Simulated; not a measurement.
# Single-point calculation of Ta$_{8}$K$_{8}$O$_{24}$

The run: single-point calculation of Ta$_{8}$K$_{8}$O$_{24}$ (defect cell, 40 atoms in the cell). Method and program: DFT, HSE06, PAW, plane waves (unnamed code).

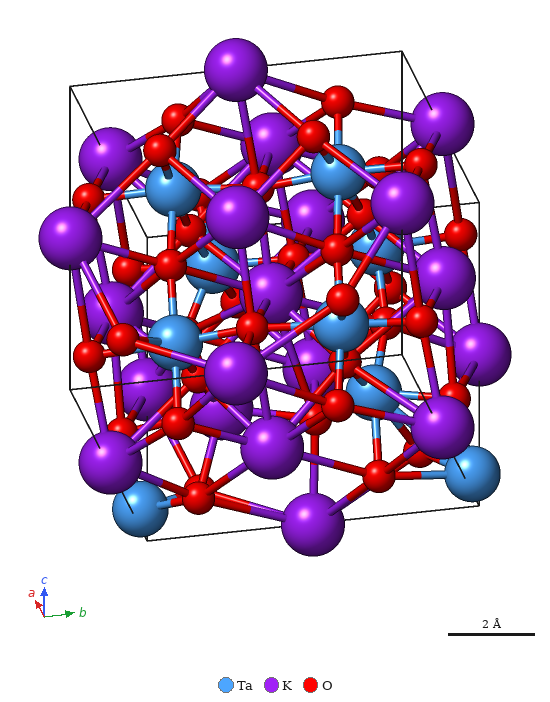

The structure (ball-and-stick view of the cell of the calculation, seen at an oblique angle).

**Input**
```yaml
crystal:
  lattice:
    - [7.970878, 0.000000, 0.000000]
    - [0.000000, 7.970878, 0.000000]
    - [0.000000, 0.000000, 7.970878]
  atoms:
    - { symbol: Ta, position: [0.115880, 0.006863, 0.046629] }
    - { symbol: Ta, position: [0.250413, 0.254372, 0.753525] }
    - { symbol: Ta, position: [0.268961, 0.745470, 0.268201] }
    - { symbol: Ta, position: [0.251506, 0.748592, 0.755250] }
    - { symbol: Ta, position: [0.751403, 0.258172, 0.248527] }
    - { symbol: Ta, position: [0.754167, 0.253921, 0.754628] }
    - { symbol: Ta, position: [0.760754, 0.761033, 0.246493] }
    - { symbol: Ta, position: [0.753262, 0.752185, 0.752316] }
    - { symbol: K, position: [0.989355, 0.998874, 0.504379] }
    - { symbol: K, position: [0.999309, 0.499484, 0.996312] }
    - { symbol: K, position: [0.992715, 0.502477, 0.514060] }
    - { symbol: K, position: [0.521311, 0.010863, 0.997303] }
    - { symbol: K, position: [0.507593, 0.011977, 0.496306] }
    - { symbol: K, position: [0.498044, 0.492505, 0.002361] }
    - { symbol: K, position: [0.511711, 0.491972, 0.502205] }
    - { symbol: K, position: [0.237915, 0.279298, 0.286441] }
    - { symbol: O, position: [0.244636, 0.211661, 0.994807] }
    - { symbol: O, position: [0.240032, 0.171368, 0.545240] }
    - { symbol: O, position: [0.248307, 0.756124, 0.001788] }
    - { symbol: O, position: [0.241827, 0.775362, 0.507345] }
    - { symbol: O, position: [0.736400, 0.264222, 0.989516] }
    - { symbol: O, position: [0.773438, 0.249761, 0.493098] }
    - { symbol: O, position: [0.733135, 0.744665, 0.994647] }
    - { symbol: O, position: [0.761578, 0.748981, 0.492376] }
    - { symbol: O, position: [0.973640, 0.153339, 0.160293] }
    - { symbol: O, position: [0.994937, 0.269639, 0.759975] }
    - { symbol: O, position: [0.999432, 0.821439, 0.201222] }
    - { symbol: O, position: [0.992511, 0.731448, 0.753506] }
    - { symbol: O, position: [0.527689, 0.275007, 0.246852] }
    - { symbol: O, position: [0.496798, 0.243371, 0.747137] }
    - { symbol: O, position: [0.503700, 0.713134, 0.256206] }
    - { symbol: O, position: [0.490335, 0.765548, 0.741444] }
    - { symbol: O, position: [0.276117, 0.988975, 0.216921] }
    - { symbol: O, position: [0.187758, 0.988019, 0.801629] }
    - { symbol: O, position: [0.169726, 0.546393, 0.254539] }
    - { symbol: O, position: [0.254150, 0.502051, 0.743527] }
    - { symbol: O, position: [0.715505, 0.992773, 0.252672] }
    - { symbol: O, position: [0.755413, 0.000196, 0.748194] }
    - { symbol: O, position: [0.794534, 0.501722, 0.247138] }
    - { symbol: O, position: [0.731305, 0.503263, 0.739931] }
  symmetry: { detect: false }
kpoints:
  mp_grid: { grid: [1, 1, 1], shift: [0.25, 0.25, 0.25] }
hamiltonian:
  xc: hse06
scf:
  occupations: { method: fermi_dirac, width: 0.01 }
output:
  forces: true
  eigenvalues: true
  populations: true
  eigenstates: { kpoints: [[0.25, 0.25, 0.25]], e_range: [-6.0, 6.0], localisation: true }
```

Run on 8 threads of Intel Xeon, 14 GiB of memory available, shared host.

Command:
```bash
dft run in.yaml --threads 8 --pin off --max-ram 13300MiB --runs-dir r --events-out ev --progress --plain
```

**What the program printed**
```
Pseudopotentials: kind: paw
Functional definition: HSE06
  parameter a = 0.25
  parameter omega = 0.11/bohr
  exchange = pbe_x - a*pbe_x_sr(omega) + a*exact_x_sr(omega)
  correlation = pbe_c
Crystal: 40 atoms, lattice volume = 506.429 Å³
Basis set: ecut = 420 eV, 9843 PW (Γ), exchange–correlation on 108×108×108 points (8 copies of the dense FFT grid, shifted against one another)
Bands: 200, of which v1, the nominal top of the filled ones, is band 160 counted from 1 (159 counted from 0)
Symmetry: 1 space group operations
k-points: 1
Non-local potential: Ta, projectors of the file, l = 0: 3, l = 1: 2, l = 2: 2, l = 3: 1
Non-local potential: K, projectors of the file, l = 0: 3, l = 1: 2, l = 2: 2
Non-local potential: O, projectors of the file, l = 0: 2, l = 1: 2, l = 2: 1
PAW form: soft (Blöchl's): semilocal exchange-correlation on the pseudo side does not see the compensation charge
PAW frozen core: Ta, regenerated for the run's functional, and the local potential with it (the file was generated under x = pbe(κ = 0.804, μ = 0.2195149727645171), c = pbe(β = 0.06672455060314922))
PAW frozen core: K, regenerated for the run's functional, and the local potential with it (the file was generated under x = pbe(κ = 0.804, μ = 0.2195149727645171), c = pbe(β = 0.06672455060314922))
PAW frozen core: O, regenerated for the run's functional, and the local potential with it (the file was generated under x = pbe(κ = 0.804, μ = 0.2195149727645171), c = pbe(β = 0.06672455060314922))
PAW one-centre angular grid: Ta, 590 points (default); XC on 64 Gauss nodes
PAW one-centre angular grid: K, 110 points (default); XC on 64 Gauss nodes
PAW one-centre angular grid: O, 110 points (default); XC on 96 Gauss nodes
Initial density: superposition of atomic densities (neutral atoms: chi_scale 0, normalization atom), corrected by the library's trained network
Initial wavefunctions: pseudopotential atomic-orbital guess
Functional: x = pbe(κ = 0.804, μ = 0.2195149727645171), c = pbe(β = 0.06672455060314922), warm-up for x = pbe(κ = 0.804, μ = 0.2195149727645171) + 0.25 (exact − pbe) at short range (hse, ω = 0.20786987370883472 Å⁻¹), c = pbe(β = 0.06672455060314922); HSE06 as pw.x's `hse` composes it (authors' and Libxc's form: `xc: wpbeh`)
SCF iter   1: F=—  HF=-105418.748816 eV  |F-HF|=—  |Δ(HF+E_count)|=         —  Δρ=5.14e-3  dr2=1.26e-1  ethr=1.77e-3  ⟨swp⟩=17.0  Hψ=946  notcnv=0
preconditioner: auto → none  [insulator: Δε(μ)=3.252 eV  Ē_g=13.148 eV  σ=0.010 eV  W_gap=1.00  n_scr=146 (ndim 8)  ℏωp=25.6 eV  f_vac=0.021  D(μ)=0.00/eV (n_scr^D=0)]
SCF iter   2: F=—  HF=-105418.746111 eV  |F-HF|=—  |Δ(HF+E_count)|=   2.70e-3  Δρ=4.37e-3  dr2=9.45e-2  ethr=3.92e-5  ⟨swp⟩=8.0  Hψ=667  notcnv=0  defer=1
iter 3 solved again at ethr=1.95e-6 eV; its pass at ethr=2.95e-5 eV (dr2=6.23e-3 eV) is discarded
SCF iter   3: F=—  HF=-105418.727900 eV  |F-HF|=—  |Δ(HF+E_count)|=   1.82e-2  Δρ=1.48e-3  dr2=6.30e-3  ethr=1.95e-6  ⟨swp⟩=4.0  Hψ=935  notcnv=0  defer=2
SCF iter   4: F=—  HF=-105418.728641 eV  |F-HF|=—  |Δ(HF+E_count)|=   7.41e-4  Δρ=7.74e-4  dr2=2.62e-3  ethr=1.95e-6  ⟨swp⟩=7.0  Hψ=539  notcnv=0  defer=1
SCF iter   5: F=-105418.728487 eV  HF=-105418.728420 eV  |F-HF|=6.66e-5  |Δ(HF+E_count)|=   2.21e-4  Δρ=2.30e-4  dr2=1.11e-4  ethr=8.19e-7  ⟨swp⟩=7.0  Hψ=453  notcnv=0
SCF 1 stopped early in 5 iterations: F = -105418.728487 eV  dr2 = 1.11e-4
  greatest PAW one-centre occupation: 0.998 electrons in one spin orbital (limit 2), on the Ta atom at site 0 (counted from 0), in its partial waves of l = 0
Initial density: handed on by an earlier stage of this run
Initial wavefunctions: those handed on with the density
Functional: x = pbe(κ = 0.804, μ = 0.2195149727645171) + 0.25 (exact − pbe) at short range (hse, ω = 0.20786987370883472 Å⁻¹), c = pbe(β = 0.06672455060314922); HSE06 as pw.x's `hse` composes it (authors' and Libxc's form: `xc: wpbeh`)
Exchange kernel: α = 0.2500, screened, ω = 0.2079 Å⁻¹, Wigner–Seitz truncation, v(0) = 776.2498 eV·Å³, q-mesh 1×1×1, nearest image of the exchange supercell L = 7.97 Å, pair-density grid 40×40×40, without the augmentation charges, whose exchange is taken in its separable form (sized by the pseudopotential files, 54×54×54 at the most)
Frozen-core exchange: fock
SCF iter   1: F=—  HF=-105426.597496 eV  |F-HF|=—  |Δ(HF+E_count)|=         —  Δρ=1.24e-2  dr2=1.33e0  ethr=3.46e-7  ⟨swp⟩=11.0  Hψ=1165  notcnv=0
preconditioner: auto → none  [insulator: Δε(μ)=4.961 eV  Ē_g=15.456 eV  σ=0.010 eV  W_gap=1.00  n_scr=146 (ndim 8)  ℏωp=25.6 eV  f_vac=0.021  D(μ)=0.00/eV (n_scr^D=0)]
SCF iter   2: F=—  HF=-105426.328080 eV  |F-HF|=—  |Δ(HF+E_count)|=   2.69e-1  Δρ=1.11e-2  dr2=6.06e-1  ethr=3.46e-7  ⟨swp⟩=7.0  Hψ=997  notcnv=0
SCF iter   3: F=—  HF=-105426.203604 eV  |F-HF|=—  |Δ(HF+E_count)|=   1.24e-1  Δρ=2.92e-3  dr2=4.61e-2  ethr=3.46e-7  ⟨swp⟩=5.0  Hψ=877  notcnv=0
SCF iter   4: F=—  HF=-105426.327822 eV  |F-HF|=—  |Δ(HF+E_count)|=   1.24e-1  Δρ=2.22e-3  dr2=2.81e-2  ethr=3.46e-7  ⟨swp⟩=5.0  Hψ=790  notcnv=0
SCF iter   5: F=—  HF=-105426.319944 eV  |F-HF|=—  |Δ(HF+E_count)|=   7.88e-3  Δρ=5.82e-4  dr2=1.42e-3  ethr=3.46e-7  ⟨swp⟩=5.0  Hψ=678  notcnv=0
SCF iter   6: F=—  HF=-105426.321323 eV  |F-HF|=—  |Δ(HF+E_count)|=   1.38e-3  Δρ=4.43e-4  dr2=7.74e-4  ethr=3.46e-7  ⟨swp⟩=5.0  Hψ=538  notcnv=0
SCF iter   7: F=—  HF=-105426.321145 eV  |F-HF|=—  |Δ(HF+E_count)|=   1.77e-4  Δρ=1.11e-4  dr2=6.45e-5  ethr=2.35e-7  ⟨swp⟩=3.0  Hψ=374  notcnv=0
SCF iter   8: F=-105426.321103 eV  HF=-105426.321143 eV  |F-HF|=3.94e-5  |Δ(HF+E_count)|=   2.74e-6  Δρ=4.01e-5  dr2=3.09e-5  ethr=1.31e-8  ⟨swp⟩=3.0  Hψ=437  notcnv=0
SCF 2 stopped early in 8 iterations: F = -105426.321103 eV  dr2 = 3.09e-5
  Residual-converged pass: ⟨swp⟩=4.0  Hψ=590  notcnv=0  max |occ|·‖R‖ = 5.0e-6 eV (tolerance 6.7e-6 eV)  dr2=3.07e-5  dr2_onsite=3.91e-7  max |Δocc| = 0.0e0
  greatest PAW one-centre occupation: 0.997 electrons in one spin orbital (limit 2), on the Ta atom at site 0 (counted from 0), in its partial waves of l = 0
hybrid outer 1: dexx = +1.388e-1 eV, tail = 1.29e-4 eV
SCF iter   1: F=—  HF=-105426.319900 eV  |F-HF|=—  |Δ(HF+E_count)|=         —  Δρ=8.62e-5  dr2=4.13e-5  ethr=2.02e-7  ⟨swp⟩=8.0  Hψ=554  notcnv=0
preconditioner: auto → none  [insulator: Δε(μ)=4.600 eV  Ē_g=15.243 eV  σ=0.010 eV  W_gap=1.00  n_scr=146 (ndim 8)  ℏωp=25.6 eV  f_vac=0.024  D(μ)=0.00/eV (n_scr^D=0)]
SCF iter   2: F=—  HF=-105426.319891 eV  |F-HF|=—  |Δ(HF+E_count)|=   8.93e-6  Δρ=2.22e-5  dr2=1.75e-6  ethr=1.21e-8  ⟨swp⟩=3.0  Hψ=424  notcnv=0
SCF iter   3: F=—  HF=-105426.319892 eV  |F-HF|=—  |Δ(HF+E_count)|=   1.36e-6  Δρ=1.46e-5  dr2=8.25e-7  ethr=4.68e-10  ⟨swp⟩=7.0  Hψ=505  notcnv=0
SCF iter   4: F=—  HF=-105426.319892 eV  |F-HF|=—  |Δ(HF+E_count)|=   1.40e-7  Δρ=4.35e-6  dr2=7.14e-8  ethr=2.35e-10  ⟨swp⟩=3.0  Hψ=407  notcnv=0
SCF iter   5: F=—  HF=-105426.319892 eV  |F-HF|=—  |Δ(HF+E_count)|=   9.66e-8  Δρ=4.35e-6  dr2=9.07e-8  ethr=1.69e-11  ⟨swp⟩=8.0  Hψ=556  notcnv=0
SCF iter   6: F=-105426.319892 eV  HF=-105426.319892 eV  |F-HF|=2.18e-10  |Δ(HF+E_count)|=   1.87e-8  Δρ=5.20e-7  dr2=9.96e-10  ethr=1.69e-11  ⟨swp⟩=3.0  Hψ=437  notcnv=0
SCF 3 converged in 6 iterations: F = -105426.319892 eV  dr2 = 9.96e-10
  Residual-converged pass: ⟨swp⟩=3.0  Hψ=431  notcnv=0  max |occ|·‖R‖ = 1.7e-6 eV (tolerance 2.0e-6 eV)  dr2=1.02e-9  dr2_onsite=4.38e-11  max |Δocc| = 0.0e0
```

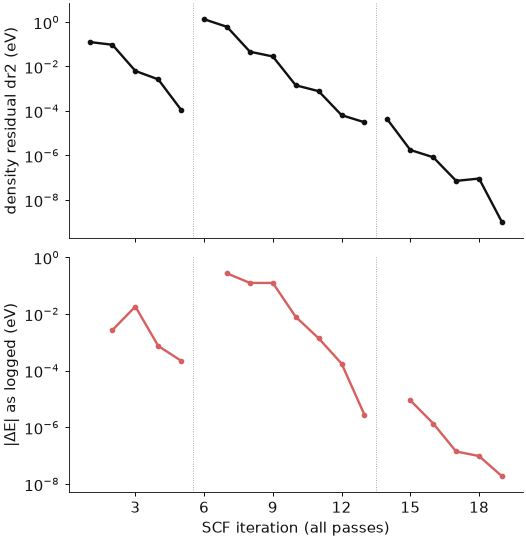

Convergence of the self-consistent field: density residual dr2 and size of the energy change against the SCF iteration. The run starts with a semilocal functional; after that each stretch between dotted lines is one SCF of the hybrid functional between two exact rebuilds of the exchange operator by the outer loop. Early passes are stopped at a loose threshold. The passes take 5, 8 and 6 iterations.

```
hybrid outer 2: dexx = +1.862e-6 eV, tail = 1.45e-8 eV, Δε = 2.85e-3 eV (about 3.46e-5 eV left of the loop's levels), ΔF = 1.02e-2 eV/Å (tail 5.89e-4)
NSCF: frozen V_eff on 1 k-points
hybrid SCF converged: 2 outer / 14 inner (+5 warm-up), last move |dexx| = 1.86e-6 eV, tail = 1.45e-8 eV
Stability not checked: this state was not tested for a lower state beside it, because the functional holds exact exchange (a hybrid, or Hartree-Fock), whose exchange loop this test does not read (fock_operator; see scf.lower_state_search)
Free energy (F): -105426.319892 eV
Harris-Foulkes:  -105426.319892 eV  (|F-HF|=2.18e-10)
Internal energy: -105426.319892 eV  (E = F + TS)
E sigma→0 (E₀):  -105426.319892 eV
Fermi energy:    10.092346 eV
--- Per-component energies (eV) ---
  E_band       = -2629.039475
  E_kinetic    = 9208.604563
  E_local      = -18432.711208  (includes V_loc(G=0)·N_el)
  E_nonlocal   = 1361.777074
  E_hartree    = 6553.468785
  E_xc         = -3688.725611
  E_vxc        = -4153.487184  (∫ρ·V_xc dr)
  E_exx        = -951.401298  (= α·E_x^exact, valence–valence)
  E_paw        = -77208.883281  (= ΣΔE_a)
  E_vpaw       = -1817.418142  (= ΣTr[D̂ρ^β])
  E_aug_tail   = 0.059668  (compensation charges beyond the density's cutoff)
  E_ewald      = -22239.915841
  E_core_change = -28.592743  (= ΣΔE_core)
  E_smearing   = -0.000000  (= −TS)
  E_closure    = -0.000000  (closes the sum)
  Σ components = -105426.319892   (vs F -105426.319892, Δ=0.00e0)
--- Forces (eV/Å), atoms counted from 1 ---
  atom   1  Ta     0.09277378     0.38752330     0.32608149
  atom   2  Ta     0.00313498    -0.21539500    -0.39063866
  atom   3  Ta    -0.12014502    -0.41308319     0.00475157
  atom   4  Ta     0.09402607    -0.08164729    -0.12313325
  atom   5  Ta    -0.53791515     0.01981319    -0.06357299
  atom   6  Ta     0.05448015     0.02678298     0.19120881
  atom   7  Ta    -0.11260500     0.19323776     0.01827867
  atom   8  Ta     0.08002526    -0.02707061     0.04899290
  atom   9  K      0.01926596     0.01854606    -0.02423144
  atom  10  K      0.01693271    -0.02971856     0.01485675
  atom  11  K      0.02924309    -0.03328664    -0.01700913
  atom  12  K     -0.01568196     0.01026474     0.01505434
  atom  13  K     -0.01309546     0.00454169    -0.02261240
  atom  14  K     -0.03117161    -0.01376246     0.02047950
  atom  15  K     -0.03414937    -0.02346783    -0.02891583
  atom  16  K      0.00707786     0.02763697     0.01613186
  atom  17  O     -0.13345146    -0.14331872    -0.24611781
  atom  18  O      0.04324161     0.28352364     0.58585346
  atom  19  O     -0.05750231     0.13559716    -0.10752865
  atom  20  O      0.03746049    -0.05959541     0.03485959
  atom  21  O      0.02565484    -0.00012251    -0.26846755
  atom  22  O     -0.01195947     0.01306804    -0.03815028
  atom  23  O      0.06942829     0.02726743    -0.07769779
  atom  24  O     -0.00804486     0.02062585    -0.05505637
  atom  25  O      0.17276304    -0.15342515    -0.12777721
  atom  26  O     -0.14111718    -0.04008503     0.01984627
  atom  27  O     -0.00437107     0.00575930    -0.03139048
  atom  28  O     -0.07705869     0.06572171     0.04162712
  atom  29  O      0.64596472    -0.03931251     0.04129155
  atom  30  O      0.00031253     0.02976768     0.00824174
  atom  31  O     -0.10971551     0.06000431     0.02168856
  atom  32  O     -0.18516394    -0.01340330     0.04278594
  atom  33  O     -0.24635554    -0.26037570    -0.20568243
  atom  34  O      0.01038035    -0.11764249     0.19067200
  atom  35  O      0.34144188     0.56830772     0.07072073
  atom  36  O      0.00369086     0.08803763     0.03655914
  atom  37  O      0.06252705    -0.32456458     0.01345993
  atom  38  O      0.01769116    -0.08547373     0.02479044
  atom  39  O     -0.03782345     0.01256713     0.01514843
  atom  40  O      0.04986934     0.07611471     0.02460956
  max |Σ_I F_I| component: 5.90e-5 eV/Å
--- Band table (eV) ---
  k-point 0: bands = ["-63.2577", "-63.2129", "-62.9062", "-62.8729", "-62.5785", "-62.4032", "-62.1822", "-62.1438", "-28.7142", "-28.5595", "-28.4535", "-28.4163", "-28.3836", "-28.3443", "-28.1019", "-28.0933", "-28.0570", "-28.0525", "-28.0197", "-28.0013", "-27.8613", "-27.7999", "-27.7811", "-27.7503", "-27.7372", "-27.7105", "-27.6121", "-27.5601", "-27.4897", "-27.4284", "-27.3663", "-27.3356", "-21.7934", "-21.5365", "-21.4781", "-21.3296", "-21.2789", "-21.2458", "-21.2406", "-20.3822",
      "-11.9637", "-11.4187", "-11.2849", "-11.1425", "-11.0616", "-10.9368", "-10.8212", "-10.7348", "-10.6905", "-10.6028", "-10.5180", "-10.4780", "-10.3460", "-10.2971", "-10.2638", "-10.1089", "-9.9403", "-9.8611", "-9.7429", "-9.6952", "-9.6555", "-9.6208", "-9.3336", "-9.2477", "-4.1120", "-4.0480", "-3.9990", "-3.8699", "-3.8054", "-3.7906", "-3.7442", "-3.7321", "-3.6863", "-3.6647", "-3.6157", "-3.5991", "-3.5622", "-3.5443", "-3.5216", "-3.4874",
      "-3.4789", "-3.4547", "-3.4377", "-3.4160", "-3.3608", "-2.7953", "-2.6146", "-2.5870", "1.6372", "1.8838", "2.1199", "2.2450", "2.4205", "2.5129", "2.5429", "2.6402", "2.6930", "2.7786", "2.8633", "2.9636", "3.0847", "3.1776", "3.2303", "3.3855", "3.4933", "3.6990", "3.7360", "3.8409", "3.8997", "4.1776", "4.2880", "4.3096", "4.3661", "4.4642", "4.5830", "4.5997", "4.6795", "4.7318", "4.7963", "4.9045",
      "4.9234", "4.9515", "5.0425", "5.0948", "5.1688", "5.2101", "5.2654", "5.3554", "5.3987", "5.5239", "5.6011", "5.7656", "5.8563", "5.9904", "6.0378", "6.0820", "6.1649", "6.2356", "6.2819", "6.3530", "6.4067", "6.4297", "6.5319", "6.5721", "6.6302", "6.6720", "6.7098", "6.7559", "6.8251", "6.9076", "6.9605", "7.0458", "7.1334", "7.1952", "7.2609", "7.3025", "7.3835", "7.5086", "7.5713", "7.7917",
      "12.3930", "12.4621", "12.5804", "12.6785", "12.9536", "13.2435", "13.4022", "13.4647", "13.7874", "13.8626", "14.0651", "14.1881", "14.3425", "14.4054", "14.4371", "14.7223", "14.8155", "14.9858", "15.0796", "15.1660", "15.2749", "15.4523", "15.5120", "15.6720", "15.8844", "16.4451", "16.6241", "17.0057", "17.0874", "17.2618", "17.3598", "17.5527", "17.7239", "17.8455", "17.8740", "17.9720", "18.1982", "18.2727", "18.4665", "18.5406"]
--- Löwdin populations: 40 sites ---
  site symbol       q [e]
     0     Ta     11.1338
     1     Ta     11.2468
     2     Ta     11.2536
     3     Ta     11.1621
     4     Ta     11.2271
     5     Ta     11.1833
     6     Ta     11.1588
     7     Ta     11.1661
     8      K      8.2039
     9      K      8.2033
    10      K      8.1884
    11      K      8.2051
    12      K      8.1904
    13      K      8.1882
    14      K      8.1810
    15      K      8.1630
    16      O      6.7878
    17      O      6.8254
    18      O      6.8092
    19      O      6.7882
    20      O      6.7769
    21      O      6.8623
    22      O      6.7949
    23      O      6.8313
    24      O      6.7418
    25      O      6.8057
    26      O      6.8041
    27      O      6.8003
    28      O      6.7950
    29      O      6.8495
    30      O      6.7944
    31      O      6.8000
    32      O      6.7104
    33      O      6.7719
    34      O      6.8061
    35      O      6.8052
    36      O      6.7856
    37      O      6.8191
    38      O      6.8477
    39      O      6.8292
  spilling = 0.005323 (of n_electrons = 320.000000)
```

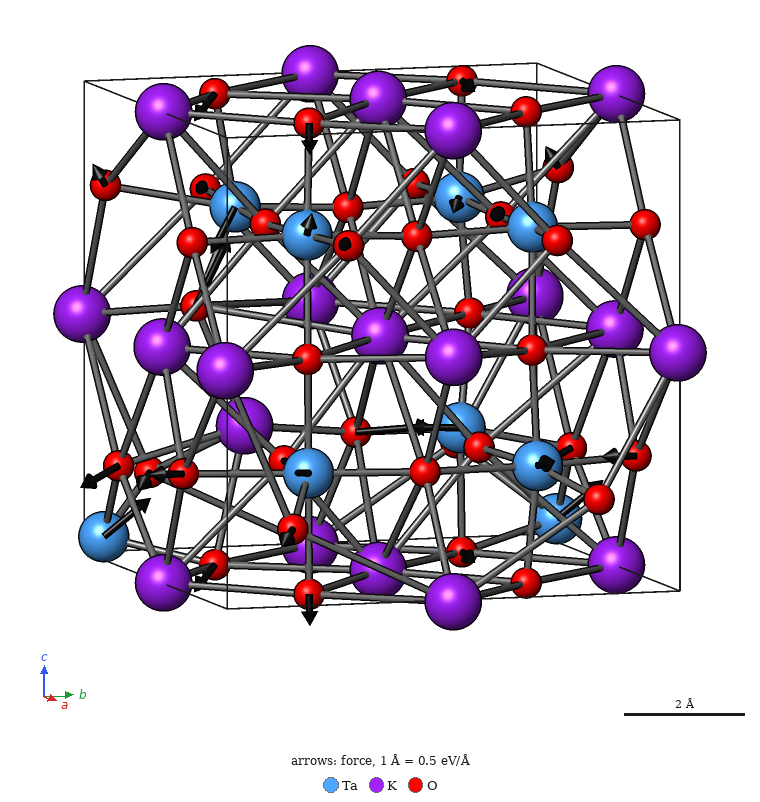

Forces on the atoms as black arrows (ball-and-stick view of the cell of the calculation, seen slightly off an axis); the smallest are left out. The largest act on O35 (0.67 eV/Å); O18, O29 (0.65 eV/Å); Ta5 (0.54 eV/Å); Ta1 (0.51 eV/Å), among others. Atoms are counted from 1 in the order of the input and aren't labelled in the picture. 

**Summary**

```json
{"quantity": "outcome", "value": "converged"}
{"quantity": "electrons treated", "value": "320"}
{"quantity": "free energy", "value": "−105426.3199 eV"}
{"quantity": "Fermi energy", "value": "10.092 eV"}
{"quantity": "largest force (length of the vector)", "value": "0.667 eV/Å"}
{"quantity": "wall time", "value": "45 s (CPU time 5.3 min)"}
{"quantity": "peak memory", "value": "2.2 GiB"}
```

**Remarks**

Spin–orbit coupling is left out, which matters for Ta. The k-point mesh is coarse for a cell of this size, so the results may not be converged.
